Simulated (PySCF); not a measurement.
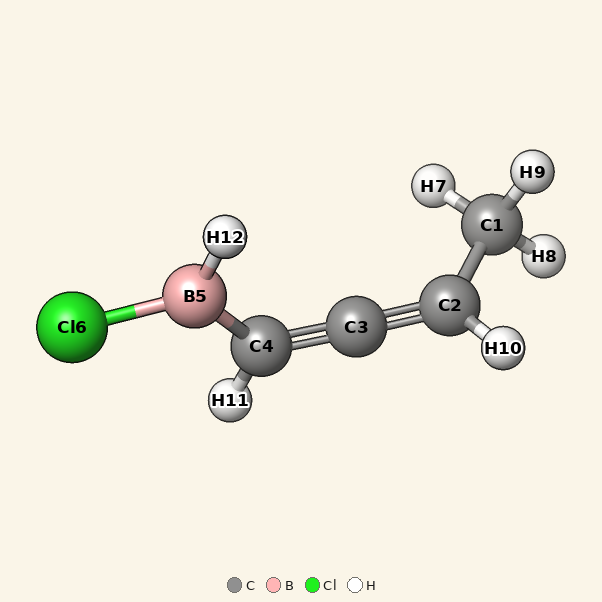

The geometry was computed by an optimisation with GFN2-xTB. No frequency run is at hand to confirm it as a minimum. Level of theory: delta-SCF UKS SCAN, pcX-2 on the ionised atom, pcseg-1 elsewhere, spin-free X2C (PySCF 2.14.0).

Give the core-electron binding energies (to vacuum; p and d levels without spin–orbit splitting) of C1 1s, C2 1s, C3 1s, C4 1s, B5 1s, Cl6 1s, Cl6 2p.

| atom | level | binding energy (eV) |
| --- | --- | --- |
| C1 | 1s | 291.0 |
| C2 | 1s | 290.7 |
| C3 | 1s | 290.6 |
| C4 | 1s | 290.2 |
| B5 | 1s | 196.3 |
| Cl6 | 1s | 2828.6 |
| Cl6 | 2p | 206.6 |

The geometry is semi-empirical. Around B such bond lengths and angles can be off by a tenth of an ångström or more and by several degrees, and values that hang on the shape move with them.

Cost: the PySCF run behind this (12 atoms in its input) took 64 s (wall time) on one thread of Arm Neoverse V1, with a peak memory of 0.5 GiB. The host was shared with other jobs.
